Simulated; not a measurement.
**TiAsSe3: what a guessed cell relaxes into**

Where does this trial cell of TiAsSe3 go when cell and atoms are let free?

Program: an electronic-structure code. Level of theory: DFT PBE, scalar-relativistic, plane waves, PAW. These are calculated values, not measurements.

1 further run of the same task is left out (it didn't finish). Runs told in other sessions of the task aren't counted.

## (1) The system as given

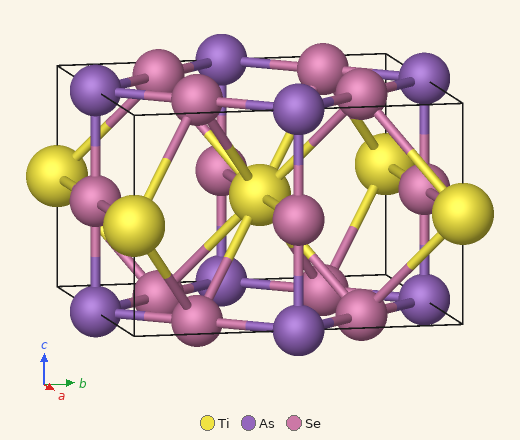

The starting structure, seen slightly off an axis (titanium yellow, arsenic purple, selenium pink). Atoms on the faces are drawn again on the opposite ones. The cell drawn here is the conventional one.

As a file:

```cif
data_structure
_symmetry_space_group_name_H-M 'P 1'
_symmetry_Int_Tables_number 1
_cell_length_a 4.8609
_cell_length_b 4.8609
_cell_length_c 4.5806
_cell_angle_alpha 90.000
_cell_angle_beta 90.000
_cell_angle_gamma 90.773
_cell_volume 108.22
loop_
_atom_site_label
_atom_site_type_symbol
_atom_site_fract_x
_atom_site_fract_y
_atom_site_fract_z
_atom_site_occupancy
Ti1 Ti 0.00000 0.00000 0.50000 1
As1 As 0.50000 0.50000 0.00000 1
Se1 Se 0.50000 0.00000 0.00000 1
Se2 Se 0.00000 0.50000 0.00000 1
Se3 Se 0.50000 0.50000 0.50000 1
```

The cell is invented: species swapped into a database cell of KAgF3 (Cmmm, No. 65), with Ti on the K sites, As on the Ag sites and Se on the F sites. The dimensions are guesses.

## (2) A first look at the guess

Input file input.yaml:

```yaml
crystal:
  lattice:
    - [3.41390951, -3.46026722, 0.0]
    - [3.41390951, 3.46026722, 0.0]
    - [0.0, 0.0, 4.58057714]
  atoms:
    - { symbol: Ti, position: [0.0, 0.0, 0.5], spin: 1.0 }
    - { symbol: As, position: [0.5, 0.5, 0.0] }
    - { symbol: Se, position: [0.5, 0.0, 0.0] }
    - { symbol: Se, position: [0.0, 0.5, 0.0] }
    - { symbol: Se, position: [0.5, 0.5, 0.5] }
basis:
  ecutwfc: 420
kpoints:
  mp_grid: { grid: [4, 4, 4] }
hamiltonian:
  xc: pbe
scf:
  occupations: { method: gaussian, width: 0.1 }
  lower_state_search: "off"
output:
  forces: true
  stress: true
  eigenvalues: true
  populations: true
magnetization:
  spin_polarized: true
```

Run with:

```bash
$ dft run input.yaml --threads 1 --pin off --max-ram 2560MiB --backend cpu --events-out ev --progress --plain --runs-dir out
```

Log, cut to the lines that bear on the results:

```text
[...]
SCF converged after 17 iterations
Magnetization: 1.7608 μB (38.3804 up, 36.6196 down)
Absolute magnetization: 2.4234 μB (∫|ρ↑−ρ↓|, with the PAW one-centre terms)
Spin contamination: 0.1476 ħ² per cell (⟨S²⟩ above its minimum at these occupations)
Per-site moments (μB) at R_I (Å): [(1.7473136745679352, 1.3775572340298023), (0.05584013803260336, 0.9447440351249999), (-0.09192388142472825, 1.0025580487550694), (-0.0919238814247283, 1.0025580487550694), (-0.03507081303939548, 0.9447440351249999)]
Free energy (F): -23760.287001 eV
[...]
E sigma→0 (E₀):  -23760.275693 eV
Entropy (-TS):   -0.022616 eV (-4.523 meV/atom)
Fermi energy:    10.524920 eV
[...]
--- Forces (eV/Å), atoms counted from 1 ---
  atom   1  Ti     0.00000000     0.00000000     0.00000000
  atom   2  As     0.00000000     0.00000000     0.00000000
  atom   3  Se     0.00000000     0.00000000     0.00000000
  atom   4  Se     0.00000000     0.00000000     0.00000000
  atom   5  Se     0.00000000     0.00000000     0.00000000
[...]
--- Stress (GPa, compression-positive) ---
        8.888388       0.000000       0.000000
        0.000000       8.400992       0.000000
        0.000000       0.000000      11.678986
  P = ⅓ Tr σ = 9.6561 GPa (96.561 kbar)
--- Band table (eV; the first three rows and the last of 42) ---
[...]
--- Löwdin populations: 5 sites ---
  site symbol       q [e]    m [muB]
     0     Ti     11.1463     2.0091
     1     As     14.5256     0.0997
     2     Se     16.3726    -0.1598
     3     Se     16.3726    -0.1598
     4     Se     16.2198    -0.0693
  spilling = 0.004844 (of n_electrons = 75.000000)
```

Wall time 31 s (1 thread of Arm Neoverse V1, shared host); peak memory 0.48 GiB.

Site by site:

| atom | moment in the atom's sphere (μB) | Löwdin electrons |
| --- | --- | --- |
| Ti1 | 1.75 | 11.15 |
| As2 | 0.06 | 14.53 |
| Se3 | -0.09 | 16.37 |
| Se4 | -0.09 | 16.37 |
| Se5 | -0.04 | 16.22 |

The Löwdin counts miss 0.36 of the 75 electrons, which the atomic orbitals do not span, so they are no charges.

The probe gives pressure 9.7 GPa, largest force 0.00 eV/Å, gap on this mesh none (metal). A cheap, loose relaxation comes first.

## (3) Rough relaxation on the coarse mesh

input.yaml: that of step 2 with these lines changed.

```diff
@@ -27 +27,6 @@
   spin_polarized: true
+relax:
+  adjacent_minimum: "off"
+  f_tol: 0.04
+  max_steps: 70
+  cell: { stress_tol: 0.4 }
```

Run with:

```bash
$ dft run input.yaml --threads 1 --pin off --max-ram 2560MiB --backend cpu --events-out ev --progress --plain --runs-dir out
```

Log:

```text
Warning: RAYON_NUM_THREADS=1 ignored (pool sized by the plan → 1); use --threads N
Engine: dft, aarch64-unknown-linux-gnu
Pseudopotentials: kind: paw
Pseudopotential: Ti, paw, valence charge 12, recommended cutoff 420 eV (normal), Ti.paw
Pseudopotential: As, paw, valence charge 15, recommended cutoff 420 eV (normal), As.paw
Pseudopotential: Se, paw, valence charge 16, recommended cutoff 420 eV (normal), Se.paw
Functional definition: PBE
  parameter kappa = 0.804
  parameter beta = 0.06672455060314922
  exchange = pbe_x(kappa = kappa, mu = beta*pi^2/3)
  correlation = pbe_c(beta = beta)
Crystal: 5 atoms, lattice volume = 108.221 Å³
Basis set: ecut = 420 eV, 2123 PW (Γ), exchange–correlation on 72×72×64 points (8 copies of the dense FFT grid, shifted against one another)
Bands: 46, of which v1, the nominal top of the filled ones, is band 38 counted from 1 (37 counted from 0)
Symmetry: 8 space group operations
Space group: Cmmm (ITA 65), of the structure as read, at distance tolerance 4.8e-5 Å
Magnetic group: BNS 65.481 (UNI 579), of the structure as read, at distance tolerance 4.8e-5 Å
k-points: 21 of 64
Non-local potential: Ti, projectors of the file, l = 0: 3, l = 1: 2, l = 2: 3, l = 3: 1
Non-local potential: As, projectors of the file, l = 0: 2, l = 1: 2, l = 2: 3, l = 3: 1
Non-local potential: Se, projectors of the file, l = 0: 2, l = 1: 2, l = 2: 3, l = 3: 1
PAW form: soft (Blöchl's): semilocal exchange-correlation on the pseudo side does not see the compensation charge
PAW one-centre angular grid: Ti, 590 points (default); XC on 64 Gauss nodes
PAW one-centre angular grid: As, 590 points (default); XC on 64 Gauss nodes
PAW one-centre angular grid: Se, 590 points (default); XC on 64 Gauss nodes
Initial density: superposition of atomic densities (chi_scale 0.1, normalization cell, long waves kept (reshape's long-wave potential 0.01 eV rms))
Starting moments: Σ|m| = 1 μB on 1 of 5 sites
Initial wavefunctions: pseudopotential atomic-orbital guess
Functional: x = pbe(κ = 0.804, μ = 0.2195149727645171), c = pbe(β = 0.06672455060314922)
SCF iter   1: F=—  HF=-23764.272902 eV  |F-HF|=—  |Δ(HF+E_count)|=         —  Δρ=1.26e-1 (↑1.26e-1 ↓6.36e-2)  dr2=8.42e1  dr2_m=1.06e0  M=2.131 μB ∫|m|=2.575 μB  β_m=1.00  ethr=3.10e-3  ⟨swp⟩=5.5  Hψ=6893  notcnv=0
preconditioner: auto → Kerker (q_TF=auto, 2.567 Å⁻¹)  [metal: Δε(μ)=0.002 eV  Ē_g=7.557 eV  σ=0.100 eV  W_gap=0.01  n_scr=26 (ndim 8)  ℏωp=18.5 eV  f_vac=0.000  D(μ)=7.47/eV (n_scr^D=80)]
spin=Collinear: Kerker preconditioning applied to the charge; magnetization (m = ρ↑ − ρ↓) channel mixes plain (no charge-response kernel on spin).
SCF iter   2: F=—  HF=-23762.495631 eV  |F-HF|=—  |Δ(HF+E_count)|=    1.78e0  Δρ=9.73e-2 (↑9.73e-2 ↓2.18e-2)  dr2=2.25e1  dr2_m=1.82e0  M=0.179 μB ∫|m|=0.505 μB  β_m=0.30  ethr=3.10e-3  ⟨swp⟩=3.5  Hψ=4470  notcnv=0  defer=65
SCF iter   3: F=—  HF=-23760.554165 eV  |F-HF|=—  |Δ(HF+E_count)|=    1.94e0  Δρ=2.65e-2 (↑2.65e-2 ↓1.61e-2)  dr2=2.30e0  dr2_m=5.37e-2  M=1.340 μB ∫|m|=1.671 μB  β_m=0.30  ethr=3.10e-3  ⟨swp⟩=3.1  Hψ=3930  notcnv=0  defer=88
SCF iter   4: F=—  HF=-23760.362607 eV  |F-HF|=—  |Δ(HF+E_count)|=   1.92e-1  Δρ=1.17e-2 (↑1.07e-2 ↓1.17e-2)  dr2=6.64e-1  dr2_m=3.12e-2  M=1.584 μB ∫|m|=2.093 μB  β_m=1.00  ethr=3.06e-3  ⟨swp⟩=2.2  Hψ=2357  notcnv=0  defer=68
SCF iter   5: F=—  HF=-23760.267427 eV  |F-HF|=—  |Δ(HF+E_count)|=   9.52e-2  Δρ=7.13e-3 (↑7.13e-3 ↓3.25e-3)  dr2=8.33e-2  dr2_m=9.83e-3  M=1.716 μB ∫|m|=2.325 μB  β_m=1.00  ethr=8.86e-4  ⟨swp⟩=3.2  Hψ=3463  notcnv=0  defer=85
SCF iter   6: F=—  HF=-23760.268171 eV  |F-HF|=—  |Δ(HF+E_count)|=   7.44e-4  Δρ=6.55e-3 (↑6.55e-3 ↓2.12e-3)  dr2=1.30e-1  dr2_m=6.54e-3  M=1.779 μB ∫|m|=2.481 μB  β_m=0.30  ethr=1.11e-4  ⟨swp⟩=2.1  Hψ=3085  notcnv=0  defer=80
Mixer restart at iter 6: flushing history
spin-set hold released at iteration 6 (site moments contracting): the magnetisation degrees of freedom join the quasi-Newton model from the next iteration; the mixer history was flushed
SCF iter   7: F=—  HF=-23760.273213 eV  |F-HF|=—  |Δ(HF+E_count)|=   5.04e-3  Δρ=3.77e-3 (↑3.77e-3 ↓1.08e-3)  dr2=2.71e-2  dr2_m=3.12e-3  M=1.702 μB ∫|m|=2.355 μB  β_m=0.30  ethr=1.11e-4  ⟨swp⟩=2.0  Hψ=2474  notcnv=0  defer=80
SCF iter   8: F=—  HF=-23760.276740 eV  |F-HF|=—  |Δ(HF+E_count)|=   3.53e-3  Δρ=2.11e-3 (↑2.11e-3 ↓9.05e-4)  dr2=1.13e-2  dr2_m=7.53e-4  M=1.750 μB ∫|m|=2.430 μB  β_m=0.37  ethr=3.61e-5  ⟨swp⟩=1.5  Hψ=1902  notcnv=0  defer=80
SCF iter   9: F=—  HF=-23760.282981 eV  |F-HF|=—  |Δ(HF+E_count)|=   6.24e-3  Δρ=1.59e-3 (↑1.59e-3 ↓4.56e-4)  dr2=4.30e-3  dr2_m=5.89e-4  M=1.755 μB ∫|m|=2.445 μB  β_m=0.59  ethr=1.51e-5  ⟨swp⟩=1.5  Hψ=2092  notcnv=0  defer=80
SCF iter  10: F=—  HF=-23760.285230 eV  |F-HF|=—  |Δ(HF+E_count)|=   2.25e-3  Δρ=1.03e-3 (↑1.03e-3 ↓1.81e-4)  dr2=8.22e-4  dr2_m=2.53e-4  M=1.759 μB ∫|m|=2.455 μB  β_m=0.77  ethr=5.73e-6  ⟨swp⟩=2.0  Hψ=2524  notcnv=0  defer=80
SCF iter  11: F=—  HF=-23760.286599 eV  |F-HF|=—  |Δ(HF+E_count)|=   1.37e-3  Δρ=8.35e-4 (↑8.35e-4 ↓1.03e-4)  dr2=1.27e-3  dr2_m=1.78e-4  M=1.756 μB ∫|m|=2.443 μB  β_m=0.86  ethr=1.10e-6  ⟨swp⟩=2.0  Hψ=3480  notcnv=0  defer=80
SCF iter  12: F=—  HF=-23760.286908 eV  |F-HF|=—  |Δ(HF+E_count)|=   3.08e-4  Δρ=4.24e-4 (↑4.24e-4 ↓7.33e-5)  dr2=3.75e-4  dr2_m=4.53e-5  M=1.760 μB ∫|m|=2.442 μB  β_m=0.93  ethr=1.10e-6  ⟨swp⟩=2.0  Hψ=2377  notcnv=0  defer=80
SCF iter  13: F=—  HF=-23760.286995 eV  |F-HF|=—  |Δ(HF+E_count)|=   8.77e-5  Δρ=1.24e-4 (↑1.24e-4 ↓3.62e-5)  dr2=1.40e-5  dr2_m=3.35e-6  M=1.762 μB ∫|m|=2.442 μB  β_m=0.92  ethr=5.00e-7  ⟨swp⟩=2.0  Hψ=3346  notcnv=0  defer=80
SCF iter  14: F=—  HF=-23760.286999 eV  |F-HF|=—  |Δ(HF+E_count)|=   3.73e-6  Δρ=5.74e-5 (↑5.74e-5 ↓1.53e-5)  dr2=2.27e-6  dr2_m=7.77e-7  M=1.761 μB ∫|m|=2.439 μB  β_m=0.94  ethr=1.87e-8  ⟨swp⟩=2.0  Hψ=3492  notcnv=0  defer=81
SCF iter  15: F=—  HF=-23760.287001 eV  |F-HF|=—  |Δ(HF+E_count)|=   1.74e-6  Δρ=2.48e-5 (↑2.48e-5 ↓8.48e-6)  dr2=8.52e-7  dr2_m=1.30e-7  M=1.761 μB ∫|m|=2.439 μB  β_m=0.88  ethr=3.03e-9  ⟨swp⟩=2.0  Hψ=3436  notcnv=0  defer=81
SCF iter  16: F=—  HF=-23760.287001 eV  |F-HF|=—  |Δ(HF+E_count)|=   2.27e-7  Δρ=9.39e-6 (↑9.39e-6 ↓3.48e-6)  dr2=1.83e-7  dr2_m=2.04e-8  M=1.761 μB ∫|m|=2.439 μB  β_m=0.94  ethr=1.14e-9  ⟨swp⟩=2.0  Hψ=3429  notcnv=0  defer=81
iter 17 did not close the SCF: its close was put off until two iterations running show no level that it waits for move by more than its bar (scf_convergence_deferred on its scf_iter line)
SCF iter  17: F=-23760.287001 eV  HF=-23760.287001 eV  |F-HF|=1.81e-8  |Δ(HF+E_count)|=   6.99e-8  Δρ=2.38e-6 (↑2.38e-6 ↓1.34e-6)  dr2=1.24e-8  dr2_m=1.14e-9  M=1.761 μB ∫|m|=2.439 μB  β_m=0.82  ethr=1.33e-10  ⟨swp⟩=9.1  Hψ=7495  notcnv=0
iter 18 did not close the SCF: its close was put off until two iterations running show no level that it waits for move by more than its bar (scf_convergence_deferred on its scf_iter line)
SCF iter  18: F=-23760.287001 eV  HF=-23760.287001 eV  |F-HF|=2.51e-10  |Δ(HF+E_count)|=   2.96e-9  Δρ=1.62e-6 (↑1.62e-6 ↓8.37e-7)  dr2=2.75e-9  dr2_m=9.72e-10  M=1.761 μB ∫|m|=2.439 μB  β_m=0.91  ethr=1.65e-11  ⟨swp⟩=2.0  Hψ=6178  notcnv=0
SCF iter  19: F=-23760.287001 eV  HF=-23760.287001 eV  |F-HF|=5.02e-10  |Δ(HF+E_count)|=   2.04e-9  Δρ=9.14e-7 (↑9.14e-7 ↓2.59e-7)  dr2=1.04e-9  dr2_m=2.45e-10  M=1.761 μB ∫|m|=2.439 μB  ethr=3.67e-12  ⟨swp⟩=1.7  Hψ=5528  notcnv=0
the search or the solves at the SCF's close seem to have found levels that the self-consistency loop had missed (the run counts 1). By its estimate they hold under 1e-12 electrons; where the run keeps them, the occupations were computed again with them
SCF 1 converged in 19 iterations: F = -23760.287001 eV  dr2 = 1.04e-9
relax step   1: F+E_penalty+E_count = -23760.28700103 eV  Δ(F+E_penalty+E_count) = +0.000e0 eV  max|allowed force component| = 6.942e-30 eV/Å  Δτ_max = 0.0000 Å  P = +9.656 GPa  Ω = 108.221 Å³  (19 SCF iters, dr2 threshold 1.00e-7 eV, accepted)
[... from here on, the SCF cycles and remarks between the steps are left out ...]
relax step   2: F+E_penalty+E_count = -23760.70961785 eV  Δ(F+E_penalty+E_count) = -4.226e-1 eV  max|allowed force component| = 3.629e-30 eV/Å  Δτ_max = 0.0000 Å  P = +1.281 GPa  Ω = 121.610 Å³  energy of the carried Pulay correction = -1.270e-3 eV  (14 SCF iters, dr2 threshold 5.00e-7 eV, accepted)
relax step   3: F+E_penalty+E_count = -23760.73578326 eV  Δ(F+E_penalty+E_count) = -2.617e-2 eV  max|allowed force component| = 1.258e-30 eV/Å  Δτ_max = 0.0000 Å  P = +0.294 GPa  Ω = 123.904 Å³  energy of the carried Pulay correction = -1.470e-3 eV  (10 SCF iters, dr2 threshold 5.00e-7 eV, accepted)
relax step   4: F+E_penalty+E_count = -23760.75226231 eV  Δ(F+E_penalty+E_count) = -1.648e-2 eV  max|allowed force component| = 4.457e-30 eV/Å  Δτ_max = 0.0000 Å  P = -1.232 GPa  Ω = 127.513 Å³  energy of the carried Pulay correction = -1.770e-3 eV  (11 SCF iters, dr2 threshold 5.00e-7 eV, accepted)
relax step   5: F+E_penalty+E_count = -23760.76441222 eV  Δ(F+E_penalty+E_count) = -1.215e-2 eV  max|allowed force component| = 1.262e-30 eV/Å  Δτ_max = 0.0000 Å  P = -0.419 GPa  Ω = 125.404 Å³  energy of the carried Pulay correction = -1.592e-3 eV  (10 SCF iters, dr2 threshold 5.00e-7 eV, accepted)
relax step   6: F+E_penalty+E_count = -23760.76600589 eV  Δ(F+E_penalty+E_count) = -1.594e-3 eV  max|allowed force component| = 1.262e-30 eV/Å  Δτ_max = 0.0000 Å  P = -0.039 GPa  Ω = 124.457 Å³  energy of the carried Pulay correction = -1.509e-3 eV  (8 SCF iters, dr2 threshold 5.00e-7 eV, accepted)
relax step   7: F+E_penalty+E_count = -23760.76888154 eV  Δ(F+E_penalty+E_count) = -2.876e-3 eV  max|allowed force component| = 2.524e-30 eV/Å  Δτ_max = 0.0000 Å  P = -0.001 GPa  Ω = 124.457 Å³  stress off target by 8.90e-2 GPa  SCF on the basis re-selected at this cell (its energy is not comparable with the rows above)  (9 SCF iters)
basis re-selected at this cell: Δ(F+E_penalty+E_count) = -2.876e-3 eV, ΔP = +0.038 GPa vs the last step (what re-selecting the basis moved, of the pressure what is left beyond the Pulay correction that the steps carried, after the strain that the cell walked since its last selection, with what the two solves' SCF thresholds leave and, on support functions, any second-order correction that the steps lacked; it is no measure of the basis error at this ecutwfc). The dense FFT grid was sized anew with the basis: this SCF ran on 36×36×36 points, the steps before it on 36×36×32, so part of this shift can come from that change (see relax.cell in the input reference). This SCF's stress stands 8.90e-2 GPa from its target on what of the cell is left free (relax.cell.stress_tol is 4.00e-1 GPa) and its largest allowed force component is 2.52e-30 eV/Å (relax.f_tol is 4.00e-2 eV/Å): within both
SCF converged after 9 iterations
Magnetization: 1.5613 μB (38.2806 up, 36.7194 down)
Absolute magnetization: 2.4661 μB (∫|ρ↑−ρ↓|, with the PAW one-centre terms)
Spin contamination: 0.2240 ħ² per cell (⟨S²⟩ above its minimum at these occupations)
Per-site moments (μB) at R_I (Å): [(1.8381218563404453, 1.4555509346184912), (0.0023299768903351625, 1.027651001559574), (-0.10122775192333686, 1.0308064523771512), (-0.10122775192333673, 1.0308064523771512), (-0.09990779565867541, 1.027651001559574)]
Free energy (F): -23760.768882 eV
Harris-Foulkes:  -23760.768882 eV  (|F-HF|=4.37e-11)
Internal energy: -23760.747539 eV  (E = F + TS)
E sigma→0 (E₀):  -23760.758210 eV
Entropy (-TS):   -0.021343 eV (-4.269 meV/atom)
Fermi energy:    8.410341 eV
--- Per-component energies (eV) ---
  E_band       = -1629.090054
  E_kinetic    = 724.458583
  E_local      = -10690.341525  (includes V_loc(G=0)·N_el)
  E_nonlocal   = -2442.005458
  E_hartree    = 5277.692233
  E_xc         = -485.889922
  E_vxc        = -491.043512  (∫ρ·V_xc dr)
  E_paw        = -8619.064723  (= ΣΔE_a)
  E_vpaw       = 714.458897  (= ΣTr[D̂ρ^β])
  E_aug_tail   = -0.001696  (compensation charges beyond the density's cutoff)
  E_ewald      = -7525.595031
  E_smearing   = -0.021343  (= −TS)
  E_closure    = -0.000000  (closes the sum)
  Σ components = -23760.768882   (vs F -23760.768882, Δ=0.00e0)
--- Forces (eV/Å), atoms counted from 1 ---
  atom   1  Ti     0.00000000     0.00000000     0.00000000
  atom   2  As    -0.00000000     0.00000000     0.00000000
  atom   3  Se     0.00000000     0.00000000     0.00000000
  atom   4  Se     0.00000000     0.00000000     0.00000000
  atom   5  Se     0.00000000     0.00000000     0.00000000
  max |Σ_I F_I| component: 3.16e-30 eV/Å
--- Stress (GPa, compression-positive) ---
       -0.042336       0.000000       0.000000
        0.000000      -0.048741       0.000000
        0.000000       0.000000       0.089013
  P = ⅓ Tr σ = -0.0007 GPa (-0.007 kbar)
--- Band table (eV; the first three rows and the last of 42) ---
  k-point 0 ↑: bands = ["-49.9664", "-39.1824", "-39.1741", "-39.1731", "-39.1427", "-39.1426", "-39.1354", "-39.1342", "-39.1342", "-39.1328", "-39.0462", "-39.0455", "-39.0384", "-39.0384", "-39.0381", "-39.0373", "-28.3286", "-28.3245", "-28.3138", "-28.3138", "-28.3111", "-26.2266", "-26.2265", "-26.2248", "-7.0294", "-3.6020", "-3.5993", "0.4955", "1.8923", "1.9143", "1.9156", "7.2138", "7.2210", "7.2231", "7.3005", "7.3021", "7.3041", "7.8483", "7.8539", "8.4056", "8.4098", "8.4103", "8.7291", "13.5612", "13.5661", "13.5668"]
[... 3 lines left out ...]
--- Relaxed structure (6 steps of the walk, 6 accepted, 1 SCFs on fresh bases) ---
  F+E_penalty+E_count = -23760.76888154 eV   max|allowed force component| = 2.524e-30 eV/Å   (the final SCF, on the basis selected at the relaxed cell)
  cell:  # Å, volume = 124.4566 Å³
    - [3.5334124374223554, -3.5346139580689067, 0.0]
    - [3.5334124374223554, 3.5346139580689067, 0.0]
    - [0.0, 0.0, 4.982550310591875]
  atoms:
    - { symbol: Ti, position: [2.683696627193245e-34, -8.784420344787605e-35, 0.49999999999999994] }
    - { symbol: As, position: [0.5, 0.5, 0.0] }
    - { symbol: Se, position: [0.5, 0.0, 0.0] }
    - { symbol: Se, position: [0.0, 0.5, 0.0] }
    - { symbol: Se, position: [0.5, 0.5, 0.49999999999999994] }
--- Löwdin populations: 5 sites ---
  site symbol       q [e]    m [muB]
     0     Ti     11.0415     2.0404
     1     As     14.5358     0.0041
     2     Se     16.3745    -0.1683
     3     Se     16.3745    -0.1683
     4     Se     16.3700    -0.1668
  spilling = 0.004050 (of n_electrons = 75.000000)
```

It took 2.7 min on 1 thread of Arm Neoverse V1, shared host; peak memory 0.53 GiB.

Relaxation path:

```
step  E - E(step 1) (eV/cell)  largest force component (eV/Å)  pressure (GPa)  volume (Å³)
   1                   0.0000                          0.0000            9.66       108.22
   2                  -0.4226                          0.0000            1.28       121.61
   3                  -0.4488                          0.0000            0.29       123.90
   4                  -0.4653                          0.0000           -1.23       127.51
   5                  -0.4774                          0.0000           -0.42       125.40
   6                  -0.4790                          0.0000           -0.04       124.46
   7                  -0.4819                          0.0000            0.00       124.46
```

Step 1 is the start. Step 7 repeats the geometry before it on a plane-wave basis chosen anew for that cell, so its energy need not be comparable with the rows above.

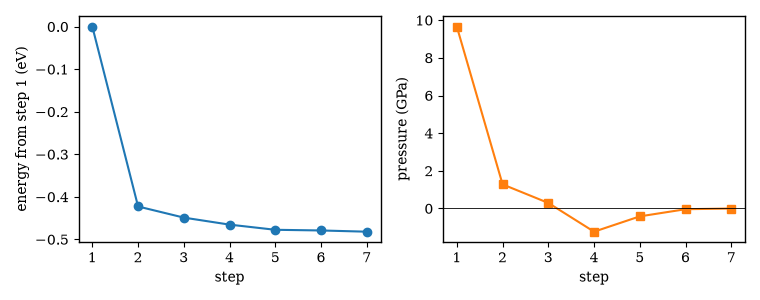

Energy and pressure along the relaxation.

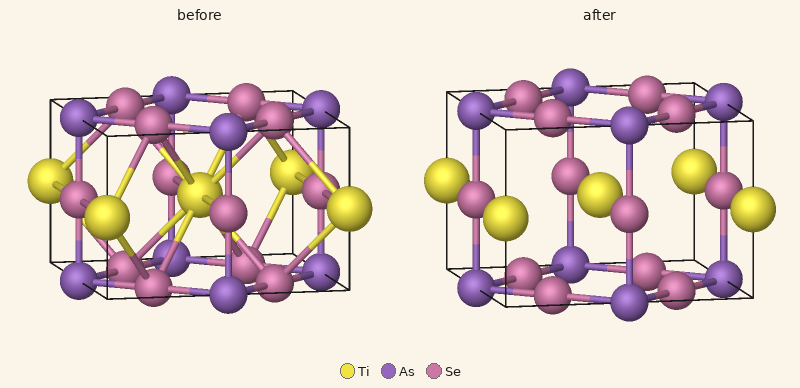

Before and after, at one scale.

Lengths and angles in the start's conventional setting:

|  | before | after | change |
| --- | --- | --- | --- |
| a (Å) | 6.828 | 7.067 | +3.5 % |
| b (Å) | 6.921 | 7.069 | +2.1 % |
| c (Å) | 4.581 | 4.983 | +8.8 % |
| volume (Å³/atom) | 21.64 | 24.89 | +15.0 % |
| shortest distance (Å) | 2.290 | 2.491 | +8.8 % |
| space group (0.01 Å) | Cmmm | P4/mmm | changed |

Forces and stress were held to the start's 8 operations: a distortion of lower symmetry was not tested.

Site by site:

| atom | moment in the atom's sphere (μB) | Löwdin electrons |
| --- | --- | --- |
| Ti1 | 1.84 | 11.04 |
| As2 | 0.00 | 14.54 |
| Se3 | -0.10 | 16.37 |
| Se4 | -0.10 | 16.37 |
| Se5 | -0.10 | 16.37 |

The Löwdin counts miss 0.30 of the 75 electrons, which the atomic orbitals do not span, so they are no charges.

[end of part 1 of 2]
